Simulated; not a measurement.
# Nudged elastic band, with input and output: SiH4O

System: SiH4O.
Method: RKS PBE/def2-SVP.

It belongs to a series of runs on one base structure; here: band between the two ends. Figures and captions count atoms from 1; the log counts them from 0 in places.

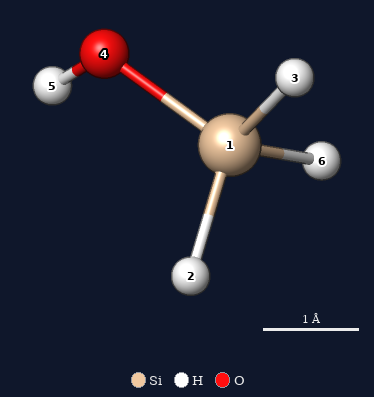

**Figure 1.** The starting structure (ball-and-stick view, seen at a tilt; atoms are numbered from 1 in the order of the input).

Input file:
```yaml
crystal:
  periodic: [false, false, false]
  atoms:
    - { symbol: Si, position_ang: [0.181992, -0.023583, 0.108202] }
    - { symbol: H, position_ang: [0.093015, 0.037184, 1.613938] }
    - { symbol: H, position_ang: [1.61646, 0.089192, -0.309529] }
    - { symbol: O, position_ang: [-0.610659, 1.261749, -0.634075] }
    - { symbol: H, position_ang: [-1.564746, 1.318136, -0.453761] }
    - { symbol: H, position_ang: [-0.362063, -1.363081, -0.325875] }
basis:
  gaussian: { orbitals: def2-SVP }
hamiltonian:
  xc: pbe
neb:
  order_check: false
  images: 5
  f_tol: 0.05
  max_iterations: 60
  spring: 0.5
  final_atoms:
    - { symbol: Si, position_ang: [0.16529127, -0.07127941, -0.96675429] }
    - { symbol: H, position_ang: [0.93368296, -0.16675063, 1.42600378] }
    - { symbol: H, position_ang: [1.44464016, 0.11528123, 0.90434949] }
    - { symbol: O, position_ang: [-0.8364647, 1.29044478, -0.89241698] }
    - { symbol: H, position_ang: [-1.65960725, 1.20797895, -0.37631433] }
    - { symbol: H, position_ang: [-0.69354345, -1.05607792, -0.09596767] }
  initial_path:
    images:
      - { positions_ang: [[0.181992, -0.023583, 0.108202], [0.093015, 0.037184, 1.613938], [1.61646, 0.089192, -0.309529], [-0.610659, 1.261749, -0.634075], [-1.564746, 1.318136, -0.453761], [-0.362063, -1.363081, -0.325875]] }
      - { positions_ang: [[0.12122828, -0.0157706, 0.07228267], [0.39709869, 0.02617762, 1.51634719], [1.60587888, 0.05940243, -0.04169697], [-0.67121793, 1.29764264, -0.60976766], [-1.62698878, 1.25842313, -0.56187349], [-0.47200015, -1.30627822, -0.37639174]] }
      - { positions_ang: [[0.06046456, -0.0079582, 0.03636334], [0.70118239, 0.01517125, 1.41875639], [1.59529776, 0.02961286, 0.22613506], [-0.73177686, 1.33353628, -0.58546032], [-1.68923155, 1.19871026, -0.66998598], [-0.58193729, -1.24947544, -0.42690848]] }
      - { positions_ang: [[-0.00029916, -0.0001458, 0.00044401], [1.00526608, 0.00416487, 1.32116558], [1.58471663, -0.00017671, 0.49396709], [-0.79233579, 1.36942992, -0.56115299], [-1.75147433, 1.13899739, -0.77809847], [-0.69187444, -1.19267267, -0.47742523]] }
      - { positions_ang: [[0.05489765, -0.023857, -0.32195542], [0.98140504, -0.05280696, 1.35611165], [1.53802448, 0.03830927, 0.63076122], [-0.80704542, 1.34310154, -0.67157432], [-1.72085197, 1.16199124, -0.64417042], [-0.69243077, -1.14714109, -0.35027271]] }
      - { positions_ang: [[0.11009446, -0.04756821, -0.64435486], [0.957544, -0.10977879, 1.39105771], [1.49133232, 0.07679525, 0.76755535], [-0.82175506, 1.31677316, -0.78199565], [-1.69022961, 1.18498509, -0.51024237], [-0.69298711, -1.10160951, -0.22312019]] }
      - { positions_ang: [[0.16529127, -0.07127941, -0.96675429], [0.93368296, -0.16675063, 1.42600378], [1.44464016, 0.11528123, 0.90434949], [-0.8364647, 1.29044478, -0.89241698], [-1.65960725, 1.20797895, -0.37631433], [-0.69354345, -1.05607792, -0.09596767]] }
```

Launch command:
```bash
dft run input.yaml --threads 1 --pin off --max-ram 2048MiB --backend cpu --events-out ev --progress --plain --runs-dir out
```

Output:
```
Engine: dft, aarch64-unknown-linux-gnu
Functional definition: PBE
  parameter kappa = 0.804
  parameter beta = 0.06672455060314922
  exchange = pbe_x(kappa = kappa, mu = beta*pi^2/3)
  correlation = pbe_c(beta = beta)
571 factors; their error is unknown
mean field evaluation 1: about -9975.0070 eV, gradient 5.2e1 eV
mean field evaluation 2: about -9949.1849 eV, gradient 1.2e2 eV
mean field evaluation 4: about -9979.7587 eV, gradient 2.5e0 eV
mean field evaluation 8: about -9979.7430 eV, gradient 2.7e-2 eV
mean field -9979.74305097 eV, -366.7487926104 hartree, gradient 2.6e-5 eV, S^2 0.000000; 0 other end points of the search recorded, 0 dependent functions left out
the calculation of the forces begins
reference -9979.74307949 eV, -366.7487936586 hartree; 13, 13 occupied and 39, 39 virtual orbitals, 571 factors
571 factors; their error is unknown
mean field evaluation 16: about -9922.6862 eV, gradient 1.5e2 eV
mean field -9977.80484928 eV, -366.6775650121 hartree, gradient 6.0e-5 eV, S^2 0.000000; 0 other end points of the search recorded, 0 dependent functions left out
[... from here on the field's lines of each further geometry are left out, up to the last ...]
NEB iter   1: max|band force component| = 5.367e0 eV/Å  barrier→ = 3.9372 eV  barrier← = 1.9990 eV  Δτ_max = 0.2000 Å  (165 SCF iters)
NEB iter   2: max|band force component| = 2.681e0 eV/Å  barrier→ = 2.8554 eV  barrier← = 0.9172 eV  Δτ_max = 0.2000 Å  (144 SCF iters)
NEB iter   3: max|band force component| = 2.412e0 eV/Å  barrier→ = 2.6339 eV  barrier← = 0.6957 eV  Δτ_max = 0.2000 Å  (131 SCF iters)
NEB iter   4: max|band force component| = 2.282e0 eV/Å  barrier→ = 2.5287 eV  barrier← = 0.5905 eV  Δτ_max = 0.1958 Å  (129 SCF iters)
NEB iter   5: max|band force component| = 1.721e0 eV/Å  barrier→ = 2.5468 eV  barrier← = 0.6086 eV  Δτ_max = 0.1131 Å  (132 SCF iters)
NEB iter   6: max|band force component| = 6.492e-1 eV/Å  barrier→ = 2.4356 eV  barrier← = 0.4974 eV  Δτ_max = 0.0693 Å  (135 SCF iters)
NEB iter   7: max|band force component| = 7.962e-1 eV/Å  barrier→ = 2.3668 eV  barrier← = 0.4286 eV  CI = image 4  Δτ_max = 0.2000 Å  (128 SCF iters)
NEB iter   8: max|band force component| = 4.388e-1 eV/Å  barrier→ = 2.5150 eV  barrier← = 0.5768 eV  CI = image 4  Δτ_max = 0.0875 Å  (138 SCF iters)
NEB iter   9: max|band force component| = 2.368e-1 eV/Å  barrier→ = 2.5060 eV  barrier← = 0.5678 eV  CI = image 4  Δτ_max = 0.0584 Å  (131 SCF iters)
NEB iter  10: max|band force component| = 1.110e-1 eV/Å  barrier→ = 2.5017 eV  barrier← = 0.5635 eV  CI = image 4  Δτ_max = 0.1115 Å  (131 SCF iters)
NEB iter  11: max|band force component| = 3.923e-1 eV/Å  barrier→ = 2.5009 eV  barrier← = 0.5627 eV  CI = image 4  Δτ_max = 0.0576 Å  (131 SCF iters)
NEB iter  12: max|band force component| = 1.117e-1 eV/Å  barrier→ = 2.5008 eV  barrier← = 0.5626 eV  CI = image 4  Δτ_max = 0.0547 Å  (134 SCF iters)
NEB iter  13: max|band force component| = 2.409e-1 eV/Å  barrier→ = 2.5007 eV  barrier← = 0.5625 eV  CI = image 4  Δτ_max = 0.0273 Å  (107 SCF iters)
NEB iter  14: max|band force component| = 5.243e-1 eV/Å  barrier→ = 2.5007 eV  barrier← = 0.5625 eV  CI = image 4  Δτ_max = 0.0136 Å  (102 SCF iters)
NEB iter  15: max|band force component| = 1.935e-1 eV/Å  barrier→ = 2.5007 eV  barrier← = 0.5625 eV  CI = image 4  Δτ_max = 0.0273 Å  (101 SCF iters)
NEB iter  16: max|band force component| = 9.900e-2 eV/Å  barrier→ = 2.5007 eV  barrier← = 0.5625 eV  CI = image 4  Δτ_max = 0.0228 Å  (97 SCF iters)
NEB iter  17: max|band force component| = 6.295e-2 eV/Å  barrier→ = 2.5007 eV  barrier← = 0.5625 eV  CI = image 4  Δτ_max = 0.0138 Å  (92 SCF iters)
the calculation of the forces begins
reference -9977.75222233 eV, -366.6756310073 hartree; 13, 13 occupied and 39, 39 virtual orbitals, 571 factors
571 factors; their error is unknown
mean field evaluation 736: about -9977.2424 eV, gradient 4.7e-3 eV
mean field -9977.24239775 eV, -366.6568952997 hartree, gradient 3.1e-5 eV, S^2 0.000000; 1 other end points of the search recorded, 0 dependent functions left out
the calculation of the forces begins
reference -9977.24242643 eV, -366.6568963534 hartree; 13, 13 occupied and 39, 39 virtual orbitals, 571 factors
NEB iter  18: max|band force component| = 3.211e-2 eV/Å  barrier→ = 2.5007 eV  barrier← = 0.5625 eV  CI = image 4  Δτ_max = 0.0000 Å  (212 SCF iters)
```

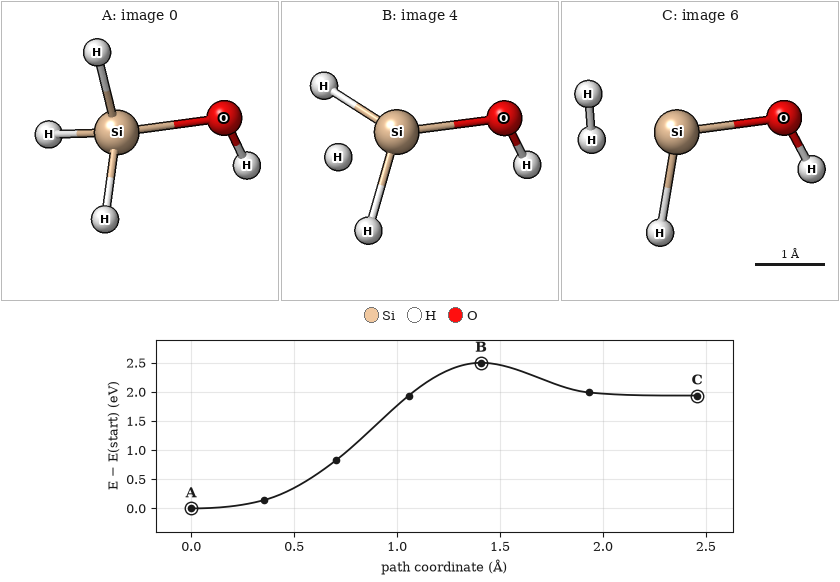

**Figure 2.** Images of the last band (counted from 0; ball-and-stick, seen at a tilt) above the energy along the path; the line is a cubic interpolation that uses the forces. The highest image is number 4, 2.501 eV above the start and 0.562 eV above the end (the climbing image); the end lies 1.938 eV above the start. The path is 2.46 Å long. The band converged in 18 iterations.

```
Total energy: -9977.24242643 eV, -366.6568963534 hartree
Atom 0 at     0.278339    -0.053744    -0.541190 Å, force     0.000207    -0.000246    -0.000024 eV/Å
Atom 1 at     0.411830    -0.099116     1.177797 Å, force     0.000012     0.000029    -0.000072 eV/Å
Atom 2 at     1.382984     0.181124     0.501113 Å, force    -0.000099    -0.000004     0.000049 eV/Å
Atom 3 at    -0.732091     1.274796    -0.790584 Å, force     0.000168     0.000163    -0.000246 eV/Å
Atom 4 at    -1.530769     1.318027    -0.236497 Å, force    -0.000300     0.000017     0.000269 eV/Å
Atom 5 at    -0.456295    -1.301490    -0.111738 Å, force     0.000012     0.000041     0.000024 eV/Å
Dipole moment:    -0.197134    -0.043235     0.226942 e Å
this run last wrote the band of iteration 18 to [file]
```

The last band as extended XYZ (Å, eV, eV/Å):
```
6
Properties=species:S:1:pos:R:3:forces:R:3 image=0 energy=-9979.74305
Si    0.1820   -0.0236    0.1082    0.0102  -0.0003  -0.0015
H     0.0930    0.0372    1.6139   -0.0014   0.0006   0.0000
H     1.6165    0.0892   -0.3095   -0.0039  -0.0012   0.0018
O    -0.6107    1.2617   -0.6341   -0.0050   0.0014   0.0001
H    -1.5647    1.3181   -0.4538    0.0015   0.0002  -0.0001
H    -0.3621   -1.3631   -0.3259   -0.0014  -0.0007  -0.0003
6
Properties=species:S:1:pos:R:3:forces:R:3 image=1 energy=-9979.60168
Si    0.1718   -0.0391    0.0082   -0.0155   0.0025   0.4569
H     0.1093    0.0407    1.4935   -0.3809   0.1470   0.4610
H     1.6476    0.1374   -0.1299    0.0751  -0.0964  -0.6539
O    -0.6795    1.1935   -0.7698    0.1256  -0.0851   0.1507
H    -1.5074    1.3862   -0.2933   -0.0176   0.0722  -0.1372
H    -0.3877   -1.3991   -0.3098    0.2134  -0.0403  -0.2775
6
Properties=species:S:1:pos:R:3:forces:R:3 image=2 energy=-9978.91381
Si    0.1805   -0.0364   -0.1359   -0.2712   0.1137   1.5488
H     0.2087   -0.0235    1.3491   -0.9139   0.2795   0.9190
H     1.6224    0.1765    0.1071    0.7290  -0.0342  -1.4965
O    -0.7111    1.2288   -0.8139    0.1746  -0.2113   0.0360
H    -1.5039    1.3591   -0.2572    0.0447   0.1240  -0.1936
H    -0.4426   -1.3849   -0.2503    0.2368  -0.2718  -0.8137
6
Properties=species:S:1:pos:R:3:forces:R:3 image=3 energy=-9977.80625
Si    0.2234   -0.0391   -0.3297   -0.3915   0.1470   1.8116
H     0.3052   -0.0809    1.2350   -1.0232   0.1335   0.5316
H     1.5264    0.1942    0.3215    1.1471   0.1325  -1.3344
O    -0.7319    1.2657   -0.8057    0.0680  -0.0705  -0.1714
H    -1.5194    1.3313   -0.2321    0.0954   0.0826  -0.0986
H    -0.4497   -1.3515   -0.1900    0.1043  -0.4251  -0.7388
6
Properties=species:S:1:pos:R:3:forces:R:3 image=4 energy=-9977.24240
Si    0.2783   -0.0537   -0.5412    0.0002  -0.0002   0.0000
H     0.4118   -0.0991    1.1778    0.0000   0.0000  -0.0001
H     1.3830    0.1811    0.5011   -0.0001   0.0000   0.0000
O    -0.7321    1.2748   -0.7906    0.0002   0.0002  -0.0002
H    -1.5308    1.3180   -0.2365   -0.0003   0.0000   0.0003
H    -0.4563   -1.3015   -0.1117    0.0000   0.0000   0.0000
6
Properties=species:S:1:pos:R:3:forces:R:3 image=5 energy=-9977.75219
Si    0.2577   -0.0849   -0.8546   -0.0231  -0.0109  -0.2403
H     0.6640   -0.1114    1.1958    0.2220  -0.0044  -0.0165
H     1.2906    0.1598    0.7473   -0.0898  -0.0227   0.2341
O    -0.7503    1.2739   -0.7918   -0.0053  -0.0228   0.0099
H    -1.5608    1.2390   -0.2535   -0.0344  -0.0442  -0.0191
H    -0.5471   -1.1568   -0.0444   -0.0694   0.1050   0.0319
6
Properties=species:S:1:pos:R:3:forces:R:3 image=6 energy=-9977.80485
Si    0.1653   -0.0713   -0.9668   -0.0037   0.0005  -0.0017
H     0.9337   -0.1668    1.4260    0.0130   0.0079  -0.0109
H     1.4446    0.1153    0.9043   -0.0092  -0.0054   0.0165
O    -0.8365    1.2904   -0.8924   -0.0060  -0.0043   0.0008
H    -1.6596    1.2080   -0.3763    0.0074   0.0027  -0.0005
H    -0.6935   -1.0561   -0.0960   -0.0015  -0.0015  -0.0043
```

Results in brief:

| quantity | value |
| --- | --- |
| outcome | converged |
| highest image above the start | 2.501 eV |
| highest image above the end | 0.562 eV |
| hardware | 1 thread of Arm Neoverse V2, 24 GiB of memory available, shared host |
| wall time | 66 s |
| peak memory | 0.078 GiB |

Remarks:

Whether the highest image is a saddle point, and of what order, was not checked.
